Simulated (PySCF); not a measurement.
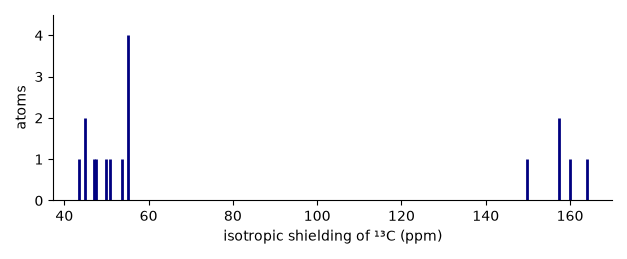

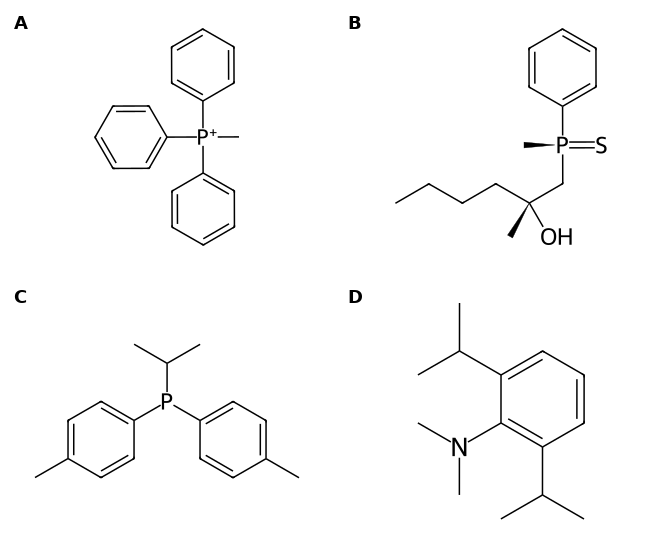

The sticks are computed shieldings of one of the molecules, for one fixed geometry (PBE0-D3(BJ)/def2-SVP) with near-equal lines merged to their mean. Low shielding means a high chemical shift. Method: GIAO KT3/pcSseg-2 NMR shielding, non-relativistic, gas phase (PySCF 2.14.0).

Match the spectrum to a structure.

Answer. C, `Cc1ccc(P(c2ccc(C)cc2)C(C)C)cc1`. Its 17 C atoms give lines at 43.4, 44.8 (2 atoms), 47.0, 47.6, 49.9, 50.9, 53.7, 55.1 (4 atoms), 149.8, 157.5 (2 atoms), 159.9, 164.0 ppm.

Time and hardware: 4 timed runs behind this (KT3/pcSseg-2 NMR shielding; inputs of 38 to 40 atoms) took 51 s to 1.9 min of wall time each, on 2 to 4 threads of Arm Neoverse N1 or Arm Neoverse V1. The hosts were shared with other jobs.
